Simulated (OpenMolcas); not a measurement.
# Single-point calculation of BH2F (charge +1) (part 1 of 2)

System: BH2F, charge +1, multiplicity 2.
Method: MRCI/STO-3G (OpenMolcas 26.06).

The geometry is that of the parent species in another charge or spin state. The geometry comes from this level: GFN2-xTB.

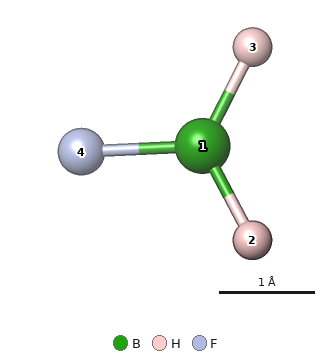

Figure 1. The structure as given in the input (ball-and-stick view, seen at a tilt; atoms are numbered from 1 in the order of the input). Bond lengths as drawn: B–F 1.31 Å and B–H 1.17 Å.

### Summary

```json
{"quantity": "outcome", "value": "converged"}
{"quantity": "total energy", "value": "−123.318929 hartree"}
{"quantity": "basis functions", "value": "12"}
{"quantity": "hardware", "value": "1 thread of Arm Neoverse V1, 112 GiB of memory available, shared host"}
{"quantity": "wall time", "value": "1.9 s"}
{"quantity": "peak memory", "value": "0.37 GiB"}
```

### Input file
```
&GATEWAY
 BasLib = $CurrDir
 Coord
 4
 angstrom
 B        0.029990       0.049200       0.000600
 H        1.198420      -0.033970       0.015630
 H       -0.578270       1.050180      -0.019450
 F       -0.650140      -1.065400       0.003230
 Basis = STO-3G
 Group = NoSym

&SEWARD

&RASSCF
 FileOrb = $CurrDir/step2.RasOrb
 Spin = 2
 Nactel = 3 0 0
 Inactive = 6
 Ras2 = 3
 OrbListing = Nothing
 OrbAppear = Compact

&MOTRA
 LumOrb
 Frozen = 2

&GUGA
 Electrons = 11
 Spin = 2
 Inactive = 4
 Active = 3
 CIAll = 1

&MRCI
 SDCI
```

Launch command:
```bash
export MOLCAS_MEM=1860
pymolcas step5.input > step5.log
```

### The program's output
```
--- Start Module: gateway ---

                                              &GATEWAY

                       available to each process: 1.9 GB of memory, 1 thread

 Basis Set     1 Label: B.STO-3G
 Basis set is read from library:.
 basistype.tbl is not found

 Basis Set     2 Label: H.STO-3G
 Basis set is read from library:.
 basistype.tbl is not found

 Basis Set     3 Label: F.STO-3G
 Basis set is read from library:.
 basistype.tbl is not found

++    Symmetry information:
      ---------------------

                    Character Table for C1

                             E
                    a        1  x, y, xy, Rz, z, xz, Ry, yz, Rx, I
--

++    Basis set information:
      ----------------------

      Basis set label: B.STO-3G.........

      Electronic valence basis set:
      ------------------
      Associated Effective Charge   5.000000 au
      Associated Actual Charge      5.000000 au
      Nuclear Model: Point charge

      Shell  nPrim  nBasis  Cartesian Spherical Contaminant
         s       6       2        X
         p       3       1        X

      Basis set label: H.STO-3G.........

      Electronic valence basis set:
      ------------------
      Associated Effective Charge   1.000000 au
      Associated Actual Charge      1.000000 au
      Nuclear Model: Point charge

      Shell  nPrim  nBasis  Cartesian Spherical Contaminant
         s       3       1        X

      Basis set label: F.STO-3G.........

      Electronic valence basis set:
      ------------------
      Associated Effective Charge   9.000000 au
      Associated Actual Charge      9.000000 au
      Nuclear Model: Point charge

      Shell  nPrim  nBasis  Cartesian Spherical Contaminant
         s       6       2        X
         p       3       1        X
--

++    Molecular structure info:
      -------------------------

                    ************************************************
                    **** Cartesian Coordinates / bohr, angstrom ****
                    ************************************************

     Center  Label                x              y              z                     x              y              z
        1      B1               0.056673       0.092975       0.001134              0.029990       0.049200       0.000600
        2      H2               2.264686      -0.064194       0.029536              1.198420      -0.033970       0.015630
        3      H3              -1.092772       1.984553      -0.036755             -0.578270       1.050180      -0.019450
        4      F4              -1.228587      -2.013314       0.006104             -0.650140      -1.065400       0.003230

                    ***************************************
                    *    InterNuclear Distances / bohr    *
                    ***************************************

               1 B1            2 H2            3 H3            4 F4
    1 B1       0.000000
    2 H2       2.213782        0.000000
    3 H3       2.213758        3.933736        0.000000
    4 F4       2.467462        4.000321        4.000403        0.000000

                    *******************************************
                    *    InterNuclear Distances / angstrom    *
                    *******************************************

               1 B1            2 H2            3 H3            4 F4
    1 B1       0.000000
    2 H2       1.171483        0.000000
    3 H3       1.171471        2.081643        0.000000
    4 F4       1.305725        2.116879        2.116922        0.000000

                    **************************************
                    *    Valence Bond Angles / degree    *
                    **************************************
                          Atom centers                 Phi
                      2 H2       1 B1       3 H3       125.36
                      2 H2       1 B1       4 F4       117.32
                      3 H3       1 B1       4 F4       117.32
--

            Nuclear Potential Energy             27.50834816 au

--- Stop Module: gateway /rc=_RC_ALL_IS_WELL_ ---

--- Start Module: seward ---

                                              &SEWARD

                       available to each process: 1.9 GB of memory, 1 thread

               SEWARD will generate:
                  Multipole Moment integrals up to order  2
                  Kinetic Energy integrals
                  Nuclear Attraction integrals (point charge)
                  One-Electron Hamiltonian integrals
                  Velocity integrals
                  Orbital angular momentum around ( -0.6725  -1.1020   0.0038 )
                  Velocity quadrupole around ( -0.6725  -1.1020   0.0038 )
                  Two-Electron Repulsion integrals

                   Integrals are discarded if absolute value <: 1.00E-14
                   Integral cutoff threshold is set to       <: 1.00E-16

            Nuclear Potential Energy             27.50834816 au

      Basis set specifications :
      Symmetry species         a
      Basis functions           12

--- Stop Module: seward /rc=_RC_ALL_IS_WELL_ ---

--- Start Module: rasscf ---

                                              &RASSCF

                       available to each process: 1.9 GB of memory, 1 thread

      Header of the ONEINT file:
      --------------------------

      OrdInt status: non-squared

      Cartesian coordinates in angstrom:
      -----------------------------------------------------
      No.  Label        X            Y            Z
      -----------------------------------------------------
       1   B1         0.02999000   0.04920000   0.00060000
       2   H2         1.19842000  -0.03397000   0.01563000
       3   H3        -0.57827000   1.05018000  -0.01945000
       4   F4        -0.65014000  -1.06540000   0.00323000
      -----------------------------------------------------
      Nuclear repulsion energy =   27.50834816

++    Wave function specifications:
      -----------------------------

      Number of closed shell electrons          12
      Number of electrons in active shells       3
      Max number of holes in RAS1 space          0
      Max nr of electrons in RAS3 space          0
      Number of inactive orbitals                6
      Number of active orbitals                  3
      Number of secondary orbitals               3
      Spin quantum number                      0.5
      State symmetry                             1
--

++    Orbital specifications:
      -----------------------

      Symmetry species                           1
                                                 a
      Frozen orbitals                            0
      Inactive orbitals                          6
      Active orbitals                            3
      RAS1 orbitals                              0
      RAS2 orbitals                              3
      RAS3 orbitals                              0
      Secondary orbitals                         3
      Deleted orbitals                           0
      Number of basis functions                 12
--

++    CI expansion specifications:
      ----------------------------

      Number of CSFs                             8
      Number of determinants                     9
      Number of root(s) required                 1
      Root chosen for geometry opt.              1
      CI root used                               1

      highest root included in the CI            1
      max. size of the explicit Hamiltonian      8
--

++    Optimization specifications:
      ----------------------------

      RASSCF algorithm: Conventional
      Maximum number of macro iterations       200
      Maximum number of SX iterations          100
      Threshold for RASSCF energy            1.000E-08
      Threshold for max MO rotation          1.000E-01
      Threshold for max BLB element          1.000E-04
      Level shift parameter                  5.000E-01
      Make Quasi-Newton update
--

      The MO-coefficients are taken from the file:
      step2.RasOrb
      Title: RASSCF average (pseudo-natural) orbitals

      Total molecular charge    1.00

      ************************************************************************************************************************
      *                                            Wave function control section                                             *
      ************************************************************************************************************************

                                         RASSCF iterations: Energy and convergence statistics
                                         ----------------------------------------------------

          iter iter root      energy       change     param      element    value   shift minimum  type update hh:mm:ss
 Nr of preliminary CI iterations:   1
        1   1    3    1  -123.24777038    0.00E+00  -7.49E-06    4  10 1 -4.85E-06   0.27   0.00    SX    NO    0:00:00
        2   1    3    1  -123.24777038   -9.63E-11  -5.03E-06    4   8 1 -3.85E-06   0.27   0.00    SX    NO    0:00:00
        3   1    3    1  -123.24777038   -4.94E-11   4.15E-06    4   8 1 -3.18E-06   0.27   0.00    SX    NO    0:00:00
        4   1    3    1  -123.24777038   -3.12E-11   3.45E-06    4   8 1 -2.64E-06   0.27   0.00    SX    NO    0:00:00
      Convergence after  4 iterations
        5   1    3    1  -123.24777038   -2.10E-11   3.45E-06    4   8 1 -2.19E-06   0.27   0.00    SX    NO    0:00:00

      ************************************************************************************************************************
                                                      Wave function printout:
                       occupation of active orbitals, and spin coupling of open shells (u,d: Spin up or down)
      ************************************************************************************************************************

      Note: transformation to natural orbitals
      has been made, which may change the order of the CSFs.

      printout of CI-coefficients larger than  0.05 for root  1
      energy=    -123.247770
      conf/sym  111     Coeff  Weight
             1  2u0   0.99463 0.98929
             8  0u2   0.07871 0.00619

      Natural orbitals and occupation numbers for root  1
      sym 1:   1.982505   0.999726   0.017769

      ************************************************************************************************************************
      *                                                    Final results                                                     *
      ************************************************************************************************************************

++    Final optimization conditions:
      ------------------------------

      Average CI energy                            -123.24777038
      RASSCF energy for state  1                   -123.24777038
      Super-CI energy                                -0.00000000
      RASSCF energy change                           -0.00000000
      Max change in MO coefficients              -3.353E-06
      Max non-diagonal density matrix element     3.450E-06
      Maximum BLB matrix element                 -2.192E-06
      (orbital pair   4,   8 in symmetry   1)
      Norm of electronic gradient            2.532E-06
--

      Final state energy(ies):
      ------------------------

::    RASSCF root number  1 Total energy:   -123.24777038
      Von Neumann Entropy (Root   1) =  0.57317

      Mulliken population analysis for root number:  1
      -----------------------------------------------

++    Molecular charges:
      ------------------

      Mulliken charges per centre
      ---------------------------

                B1      H2      H3      F4
      Total    4.5502  0.8781  0.8681  8.7035

      N-E      0.4498  0.1219  0.1319  0.2965

      Total electronic charge=   15.000000

      Total            charge=    1.000000
--

      Expectation values of various properties for root number:  1
      -----------------------------------------------------------

++    Molecular properties:
      ---------------------

      Charge (e):
                      =    1.0000
      Dipole Moment (debye):
      Origin of the operator (angstrom)=   -0.3559   -0.5832    0.0020
                   X=  6.4769E-01               Y=  1.1124E+00               Z= -1.3663E-03           Total=  1.2873E+00
      Center of Charge (angstrom)
                     X=   -0.22103362               Y=   -0.35156605               Z=    0.00171785
      Quadrupole Moment (debye*angstrom):
      Origin of the operator (angstrom)=   -0.3559   -0.5832    0.0020
                  XX= -8.1150E+00              XY=  3.3792E-01              XZ=  4.2493E-03              YY= -7.6938E+00
                  YZ= -5.4239E-03              ZZ= -8.6784E+00
      In traceless form (debye*angstrom)
                  XX=  7.1063E-02              XY=  5.0688E-01              XZ=  6.3740E-03              YY=  7.0288E-01
                  YZ= -8.1358E-03              ZZ= -7.7394E-01
--

      Mulliken spin population analysis for root number:  1
      ---------------------------------------------------

++    Molecular charges:
      ------------------

      Mulliken spin population per centre
      ---------------------------

                B1      H2      H3      F4
      Total   -0.0174  0.1305  0.0568  0.8301

      Total electronic spin=    1.000000
--

      Average orbitals are written to the RASORB file
      Natural orbitals for root   1 are written to the RASORB.1 file
      Spin density orbitals for root   1 are written to the SPDORB.1 file

--- Stop Module: rasscf /rc=_RC_ALL_IS_WELL_ ---

--- Start Module: motra ---

                                               &MOTRA

                       available to each process: 1.9 GB of memory, 1 thread

      *** WARNING: Default frozen orbitals is overwritten by user input.
      *** Default values:   2

      Header of the integral files:

      Header of MO coefficients source file:
      * RASSCF average (pseudo-natural) orbitals

      Cartesian coordinates in angstrom:
      -----------------------------------------------------
      No.  Label        X            Y            Z
      -----------------------------------------------------
       1   B1         0.02999000   0.04920000   0.00060000
       2   H2         1.19842000  -0.03397000   0.01563000
       3   H3        -0.57827000   1.05018000  -0.01945000
       4   F4        -0.65014000  -1.06540000   0.00323000
      -----------------------------------------------------
      Nuclear repulsion energy =   27.50834816

      Orbital specifications:
      -----------------------

      Symmetry species:              1
      Number of basis functions:    12
      Frozen orbitals:               2
      Deleted orbitals:              0
      Number of orbitals used:      10
```
